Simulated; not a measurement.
Single-point calculation, with input and output: BP

- system: BP (slab, 2 atoms in the cell)
- method: DFT PBE, scalar-relativistic, plane waves, PAW, no spin polarisation

Figures and captions count atoms from 1; the log counts them from 0 in places.

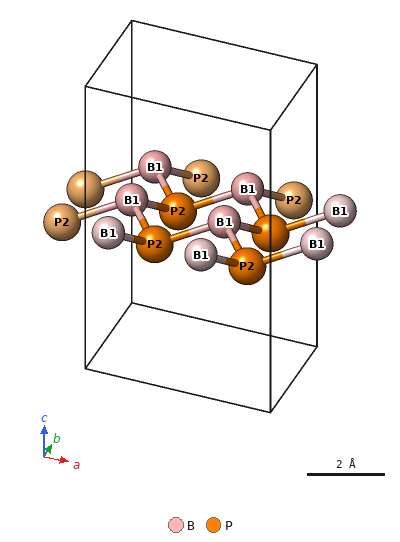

Figure 1. The structure as given in the input (ball-and-stick view of the 2 × 2 repeat of the cell, with the vacuum cut short, seen slightly off an axis; neighbours outside the cell are drawn fainter; atoms are numbered from 1 in the order of the input). Near neighbours in the crystal (not all of them lie inside the picture): B has 3 P at 1.99 Å; P has 3 B at 1.99 Å.

**Key numbers**

```json
{"quantity": "outcome", "value": "converged"}
{"quantity": "electrons treated", "value": "8"}
{"quantity": "free energy", "value": "−910.6948 eV"}
{"quantity": "work function, top face", "value": "4.35 eV"}
{"quantity": "work function, bottom face", "value": "4.65 eV"}
{"quantity": "Fermi energy", "value": "−4.499 eV"}
{"quantity": "gap on the k-point mesh", "value": "0.73 eV"}
{"quantity": "work function (upper face)", "value": "4.35 eV"}
{"quantity": "largest force (length of the vector)", "value": "3.551 eV/Å"}
{"quantity": "hardware", "value": "1 thread of AMD EPYC (Zen 3), 32 GiB of memory available, shared host"}
{"quantity": "wall time", "value": "5.2 s"}
{"quantity": "peak memory", "value": "0.45 GiB"}
```

**Input file**
```yaml
crystal:
  lattice:
    - [3.221, 0.0, 0.0]
    - [-1.6105, 2.7894678256, 0.0]
    - [0.0, 0.0, 28.0]
  atoms:
    - { symbol: B, position: [0.3333333333, 0.6666666667, 0.51275] }
    - { symbol: P, position: [0.6666666667, 0.3333333333, 0.48725] }
  periodic: [true, true, false]
basis:
  ecutwfc: 420
kpoints:
  mp_grid: { grid: [12, 12, 1] }
hamiltonian:
  xc: pbe
scf:
  occupations: { method: gaussian, width: 0.02 }
output:
  forces: true
  stress: true
  eigenvalues: true
  write_density: true
  write_potential: true
  elf: true
  volumetric_format: npy
```

Run as:
```bash
dft run input.yaml --threads 1 --pin off --max-ram 3072MiB --backend cpu --events-out ev --progress --plain --runs-dir out
```

**The program's output**
```
Engine: dft, x86_64-unknown-linux-gnu
Pseudopotentials: kind: paw
Pseudopotential: B, paw, valence charge 3, recommended cutoff 420 eV (normal), B.paw
Pseudopotential: P, paw, valence charge 5, recommended cutoff 420 eV (normal), P.paw
Functional definition: PBE
  parameter kappa = 0.804
  parameter beta = 0.06672455060314922
  exchange = pbe_x(kappa = kappa, mu = beta*pi^2/3)
  correlation = pbe_c(beta = beta)
Crystal: 2 atoms, lattice volume = 251.577 Å³
Basis set: ecut = 420 eV, 5001 PW (Γ), exchange–correlation on 48×48×384 points (8 copies of the dense FFT grid, shifted against one another)
Bands: 8, of which v1, the nominal top of the filled ones, is band 4 counted from 1 (3 counted from 0)
Symmetry: 6 space group operations
Space group: P3m1 (ITA 156), of the structure as read, at distance tolerance 6.3e-5 Å
k-points: 19 of 144 (time reversal used)
Non-local potential: B, projectors of the file, l = 0: 2, l = 1: 2, l = 2: 1
Non-local potential: P, projectors of the file, l = 0: 2, l = 1: 2, l = 2: 2
PAW form: soft (Blöchl's): semilocal exchange-correlation on the pseudo side does not see the compensation charge
PAW one-centre angular grid: B, 110 points (default); XC on 64 Gauss nodes
PAW one-centre angular grid: P, 110 points (default); XC on 64 Gauss nodes
Initial density: superposition of atomic densities (neutral atoms: chi_scale 0, normalization atom), corrected by the library's trained network
Initial wavefunctions: pseudopotential atomic-orbital guess
Functional: x = pbe(κ = 0.804, μ = 0.2195149727645171), c = pbe(β = 0.06672455060314922)
SCF iter   1: F=—  HF=-910.696581 eV  |F-HF|=—  |Δ(HF+E_count)|=         —  Δρ=1.36e-3  dr2=2.04e-2  ethr=1.77e-3  ⟨swp⟩=9.7  Hψ=1857  notcnv=0
preconditioner: auto → none  [insulator: Δε(μ)=0.778 eV  Ē_g=10.055 eV  σ=0.020 eV  W_gap=1.00  n_scr=12 (ndim 8)  ℏωp=6.6 eV  f_vac=0.808  D(μ)=0.00/eV (n_scr^D=0)  ε∞_Penn≈1.4]
SCF iter   2: F=—  HF=-910.701971 eV  |F-HF|=—  |Δ(HF+E_count)|=   5.39e-3  Δρ=2.16e-3  dr2=6.14e-2  ethr=2.55e-4  ⟨swp⟩=4.0  Hψ=509  notcnv=0  recentre
SCF iter   3: F=—  HF=-910.694718 eV  |F-HF|=—  |Δ(HF+E_count)|=   7.25e-3  Δρ=8.23e-4  dr2=7.52e-3  ethr=2.55e-4  ⟨swp⟩=3.8  Hψ=450  notcnv=0
SCF iter   4: F=—  HF=-910.694343 eV  |F-HF|=—  |Δ(HF+E_count)|=   3.75e-4  Δρ=2.66e-4  dr2=2.08e-4  ethr=9.40e-5  ⟨swp⟩=4.1  Hψ=395  notcnv=0
SCF iter   5: F=—  HF=-910.694733 eV  |F-HF|=—  |Δ(HF+E_count)|=   3.90e-4  Δρ=7.52e-5  dr2=1.66e-5  ethr=2.60e-6  ⟨swp⟩=4.5  Hψ=452  notcnv=0
SCF iter   6: F=—  HF=-910.694792 eV  |F-HF|=—  |Δ(HF+E_count)|=   5.89e-5  Δρ=1.25e-5  dr2=5.69e-7  ethr=2.07e-7  ⟨swp⟩=4.7  Hψ=390  notcnv=0
SCF iter   7: F=—  HF=-910.694791 eV  |F-HF|=—  |Δ(HF+E_count)|=   2.75e-7  Δρ=5.62e-6  dr2=1.04e-7  ethr=1.25e-9  ⟨swp⟩=18.8  Hψ=1643  notcnv=0
SCF iter   8: F=-910.694791 eV  HF=-910.694791 eV  |F-HF|=1.95e-9  |Δ(HF+E_count)|=   2.34e-9  Δρ=1.55e-6  dr2=7.24e-9  ethr=1.25e-9  ⟨swp⟩=14.1  Hψ=1241  notcnv=0
SCF 1 converged in 8 iterations: F = -910.694791 eV  dr2 = 7.24e-9
  greatest PAW one-centre occupation: 0.793 electrons in one spin orbital (limit 2), on the P atom at site 1 (counted from 0), in its partial waves of l = 0
```

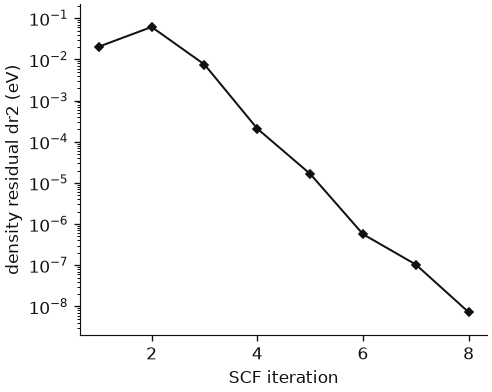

Figure 2. Convergence of the self-consistent field: density residual dr2 against the SCF iteration. The residual comes down, with one marked jump up, by a factor of about 3, at step 2.

```
SCF converged after 8 iterations
Free energy (F): -910.694791 eV
Harris-Foulkes:  -910.694791 eV  (|F-HF|=1.95e-9)
Internal energy: -910.694791 eV  (E = F + TS)
E sigma→0 (E₀):  -910.694791 eV
Fermi energy:    -4.498656 eV
--- Per-component energies (eV) ---
  E_band       = -80.453360
  E_kinetic    = 112.280684
  E_local      = -4120.232024  (includes V_loc(G=0)·N_el)
  E_nonlocal   = 46.058793
  E_hartree    = 1993.391596
  E_xc         = -90.959851
  E_vxc        = -95.283010  (∫ρ·V_xc dr)
  E_paw        = -647.767169  (= ΣΔE_a)
  E_vpaw       = -10.062400  (= ΣTr[D̂ρ^β])
  E_aug_tail   = 0.000001  (compensation charges beyond the density's cutoff)
  E_ewald      = 1796.533179
  E_smearing   = -0.000000  (= −TS)
  E_closure    = 0.000000  (closes the sum)
  Σ components = -910.694791   (vs F -910.694791, Δ=0.00e0)
--- Forces (eV/Å), atoms counted from 1 ---
  atom   1  B      0.00000000     0.00000000    -3.55049813
  atom   2  P      0.00000000     0.00000000     3.55055494
  max |Σ_I F_I| component: 5.68e-5 eV/Å
--- 2D stress c σ (N/m, compression-positive) ---
       -2.514738       0.000000       0.000000
        0.000000      -2.514738       0.000000
        0.000000       0.000000       0.000000
  P = ½ c Tr σ = -2.5147 N/m
--- Band table (eV; the first three rows and the last of 19) ---
  k-point 0: bands = ["-17.6932", "-9.0393", "-4.8659", "-4.8659", "-2.9656", "-0.2779 (-0.2886°)", "0.1113", "0.3554"]
  k-point 1: bands = ["-17.5846", "-8.9353", "-5.5276", "-5.0903", "-2.8876", "-0.1457 (-0.1563°)", "0.0693", "0.2998"]
  k-point 2: bands = ["-17.2615", "-8.6362", "-6.9596", "-5.5960", "-2.7062", "-0.3625 (-0.3625°)", "0.2502", "0.6226"]
  k-point 18: bands = ["-14.1207", "-11.8900", "-9.7976", "-5.4780", "-4.1314", "-0.0870", "3.5804", "4.0329"]
  ° read free of the cell's end (the report's vacuum.weakly_bound_levels)
```

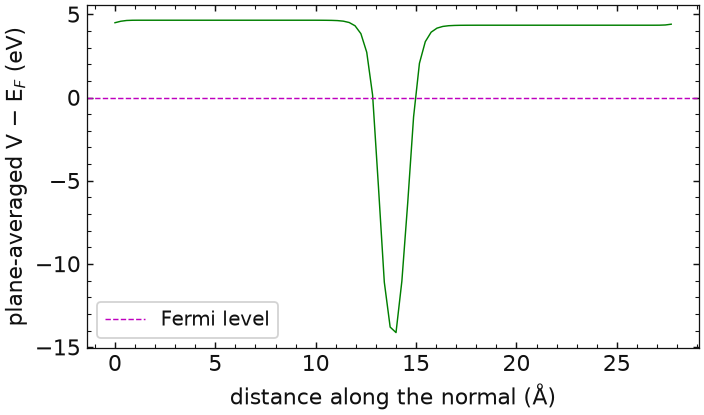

Figure 3. Plane average of the electrostatic potential energy of an electron across the cell, from the Fermi level. The vacuum level lies 4.35 eV above the Fermi level on the upper side and 4.65 eV on the lower.

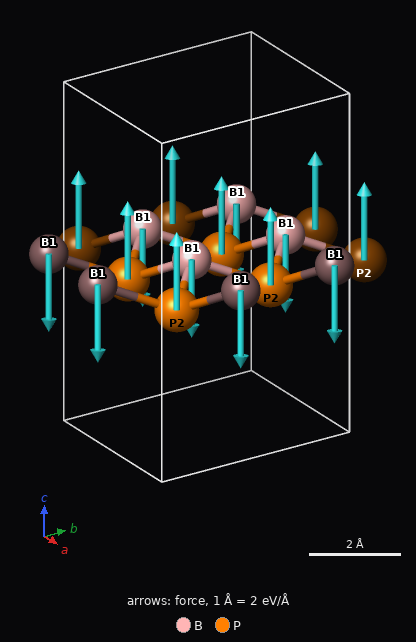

Figure 4. Forces on the atoms as teal arrows (ball-and-stick view of the 2 × 2 repeat of the cell, with the vacuum cut short, seen slightly off an axis; neighbours outside the cell are drawn fainter; atoms are numbered from 1 in the order of the input). The largest act on P2 (3.55 eV/Å); B1 (3.55 eV/Å). The geometry is not a stationary point of this energy.

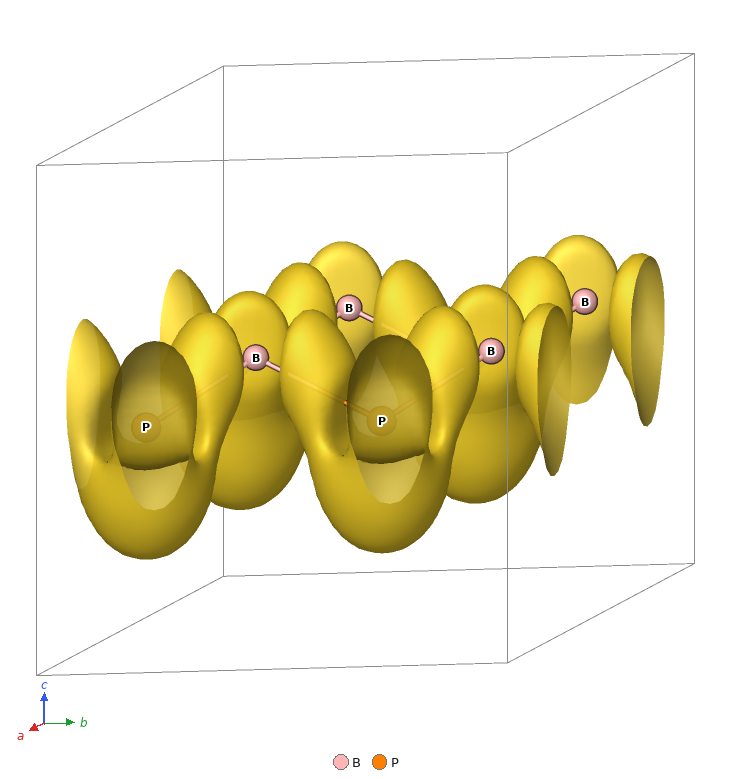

Figure 5. Isosurface of the ELF at 0.75 (yellow), seen slightly off an axis. Core shells and regions of very low density are left out. Sticks mark near contacts. Counts are for one cell; the picture repeats the cell along the surface. Core electrons are frozen (PAW), so the fields are smoothed inside the atomic spheres.

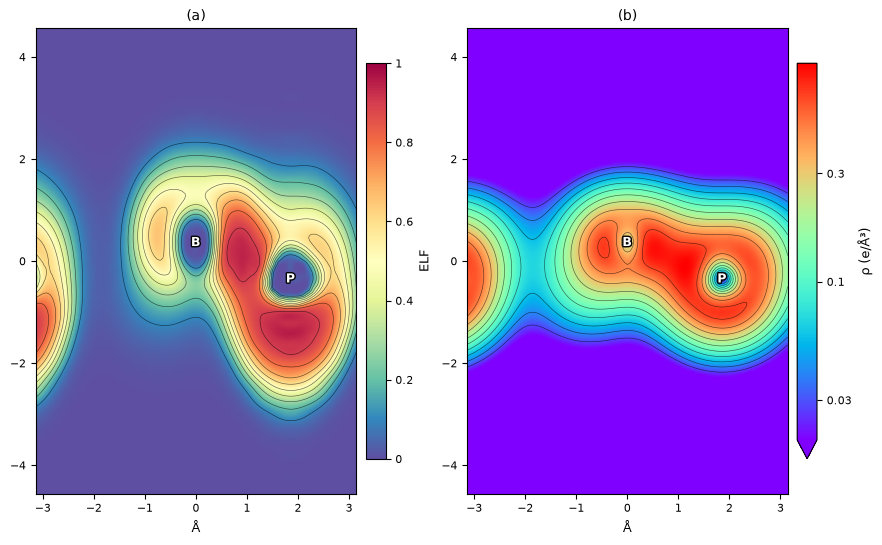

Figure 6. (a) ELF; (b) valence electron density on the (110) plane of the calculation cell, a cut from vacuum to vacuum. Atoms in the plane: B and P. The density dies away to nearly zero in the vacuum.
